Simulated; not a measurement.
# Ti3O2: what a guessed cell relaxes into

The task: take a trial cell of Ti3O2 to zero force and stress.

Program: an electronic-structure code. Level of theory: DFT PBE, scalar-relativistic, plane waves, PAW. These are calculated values, not measurements.

3 further runs of the same task are left out: 2 that didn't finish, 1 set aside as unsound or not needed.

## 1. The system as given

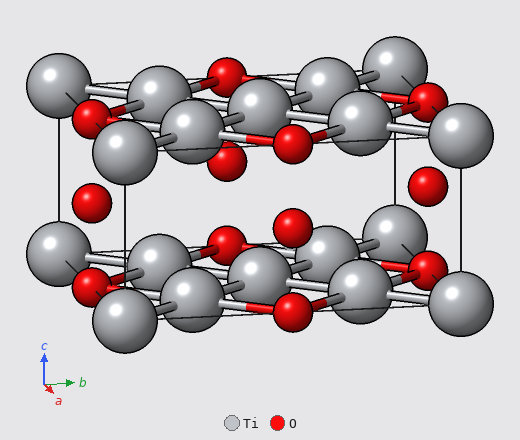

Start, viewed slightly off an axis; titanium light grey, oxygen red. Atoms on the faces are drawn again on the opposite ones. The cell drawn here is the conventional one.

Coordinates:

```
Ti O
1.0
     2.93802   -3.31945    0.00000
     2.93802    3.31945    0.00000
     0.00000    0.00000    3.32965
Ti O
3 2
Direct
  0.00000 0.50000 0.00000
  0.50000 0.00000 0.00000
  0.00000 0.00000 0.00000
  0.50000 0.50000 0.50000
  0.50000 0.50000 0.00000
```

A structure generator made this guess: random cell by space group and Wyckoff sites (Cmmm, No. 65). The dimensions are guesses.

## 2. The guess as it stands, on a coarse mesh

The input, input.yaml:

```yaml
crystal:
  lattice:
    - [2.93802091, -3.31945373, 0.0]
    - [2.93802091, 3.31945373, 0.0]
    - [0.0, 0.0, 3.32965308]
  atoms:
    - { symbol: Ti, position: [0.0, 0.5, 0.0], spin: -1.0 }
    - { symbol: Ti, position: [0.5, 0.0, 0.0], spin: -1.0 }
    - { symbol: Ti, position: [0.0, 0.0, 0.0], spin: 1.0 }
    - { symbol: O, position: [0.5, 0.5, 0.5] }
    - { symbol: O, position: [0.5, 0.5, 0.0] }
basis:
  ecutwfc: 420
kpoints:
  mp_grid: { grid: [4, 4, 6] }
hamiltonian:
  xc: pbe
scf:
  occupations: { method: gaussian, width: 0.1 }
  lower_state_search: "off"
output:
  forces: true
  stress: true
  eigenvalues: true
  populations: true
magnetization:
  spin_polarized: true
```

On the command line:

```console
$ dft run input.yaml --threads 1 --pin off --max-ram 2560MiB --backend cpu --events-out ev --progress --plain --runs-dir out
```

The log of the run, shortened:

```text
Warning: RAYON_NUM_THREADS=1 ignored (pool sized by the plan → 1); use --threads N
[...]
Pseudopotentials: kind: paw
Pseudopotential: Ti, paw, valence charge 12, recommended cutoff 420 eV (normal), Ti.paw
Pseudopotential: O, paw, valence charge 6, recommended cutoff 420 eV (normal), O.paw
Functional definition: PBE
[...]
Crystal: 5 atoms, lattice volume = 64.946 Å³
Basis set: ecut = 420 eV, 1281 PW (Γ), exchange–correlation on 60×60×48 points (8 copies of the dense FFT grid, shifted against one another)
Bands: 31, of which v1, the nominal top of the filled ones, is band 24 counted from 1 (23 counted from 0)
Symmetry: 8 space group operations
Space group: Cmmm (ITA 65), of the structure as read, at distance tolerance 4.0e-5 Å
Magnetic group: BNS 65.481 (UNI 579), of the structure as read, at distance tolerance 4.0e-5 Å
k-points: 28 of 96
[...]
WARN: the starting moments were not kept: the SCF closed with an absolute magnetisation of 3.4e-5 μB, where they sum to 3 μB in size (3 sites). That is at most 0.1 of that sum. Measured as dr2_m measures the in/out step, that magnetisation stands 7.7e-11 eV from none, at or under the [...]
E sigma→0 (E₀):  -8626.229106 eV
Entropy (-TS):   -0.022482 eV (-4.496 meV/atom)
Fermi energy:    12.483116 eV
[...]
--- Forces (eV/Å), atoms counted from 1 ---
  atom   1  Ti    -0.00000000     0.00000000    -0.00000000
  atom   2  Ti     0.00000000     0.00000000    -0.00000000
  atom   3  Ti     0.00000000     0.00000000     0.00000000
  atom   4  O      0.00000000     0.00000000    -0.00000000
  atom   5  O     -0.00000000     0.00000000    -0.00000000
[...]
--- Stress (GPa, compression-positive) ---
       12.893183       0.000000      -0.000000
        0.000000      10.047873      -0.000000
       -0.000000      -0.000000      24.426642
  P = ⅓ Tr σ = 15.7892 GPa (157.892 kbar)
--- Band table (eV; the first three rows and the last of 56) ---
[...]
--- Löwdin populations: 5 sites ---
  site symbol       q [e]    m [muB]
     0     Ti     11.4360     0.0000
     1     Ti     11.4360     0.0000
     2     Ti     11.9070     0.0000
     3      O      6.4929     0.0000
     4      O      6.4214     0.0000
  spilling = 0.006391 (of n_electrons = 48.000000)
```

Run time: 29 s. Hardware: 1 thread of Intel Xeon at 2.50GHz (Skylake/Cascade Lake), shared host; peak memory 0.42 GiB.

Site by site:

| atom | Löwdin electrons |
| --- | --- |
| Ti1 | 11.44 |
| Ti2 | 11.44 |
| Ti3 | 11.91 |
| O4 | 6.49 |
| O5 | 6.42 |

The Löwdin counts miss 0.31 of the 48 electrons, which the atomic orbitals do not span, so they are no charges.

From the probe: pressure 15.8 GPa, largest force 0.00 eV/Å, gap on this mesh none (metal). A guess like this is first relaxed loosely on the coarse mesh.

(Continued in part 2 of 2.)
